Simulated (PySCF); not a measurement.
# BAs (triplet): what the fields show

```yaml
atoms:
  - { symbol: B, position_ang: [0.0000, 0.0000, -1.6130] }
  - { symbol: As, position_ang: [0.0000, 0.0000, 0.2370] }
```

Computed with PBE0/def2-TZVPPD, non-relativistic Hamiltonian with scalar-relativistic core potentials where named, at a bond length of 1.850 Å (PySCF).

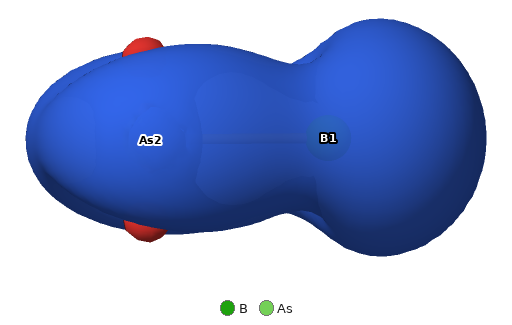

Figure 1. Isosurfaces of the spin density at +0.03 (blue) and −0.03 e/Å³ (red), seen from one side.

Which atoms carry the spin?

The unpaired spin (2 electrons) lies mostly on B1 (about 1.1) and As2 (about 0.9), in electrons by Hirshfeld's partition.

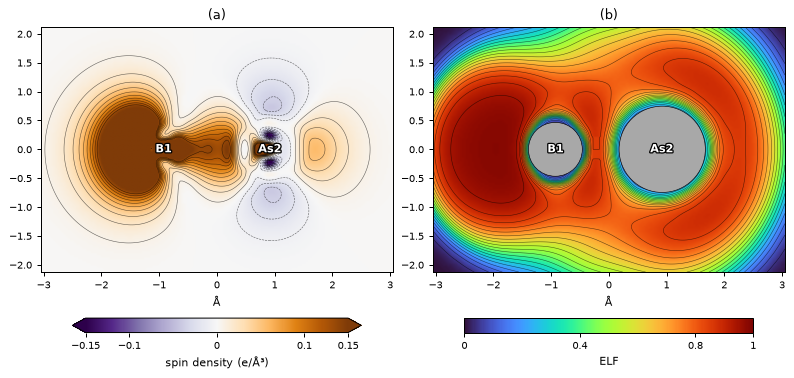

Figure 2. (a) spin density (α minus β); (b) electron localisation function on a plane that holds the molecular axis. Grey discs cover the atomic cores in the ELF map.

What does the map show?

The section cuts through B and As sites. B–As (1.85 Å): the ELF peaks at about 0.85 between the atoms; localised, covalent bonding. The ELF also peaks beside As2 and B1, away from the bonds: non-bonding electrons, paired or unpaired.

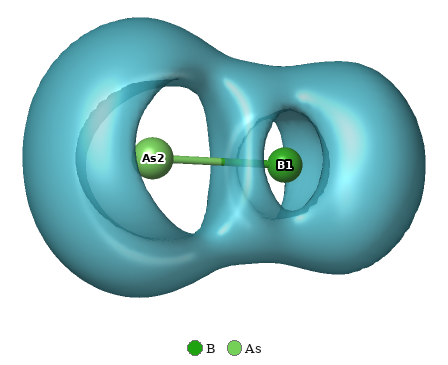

Figure 3. Isosurface of the ELF at 0.75 (cyan), seen from one side. Only the valence region is drawn (cores and ρ < 0.01 e/Å³ removed).

Describe the localisation domains.

At this value the surface marks out one joined region spread over several atoms (As, B), in which their bonds and any lone pairs are merged.
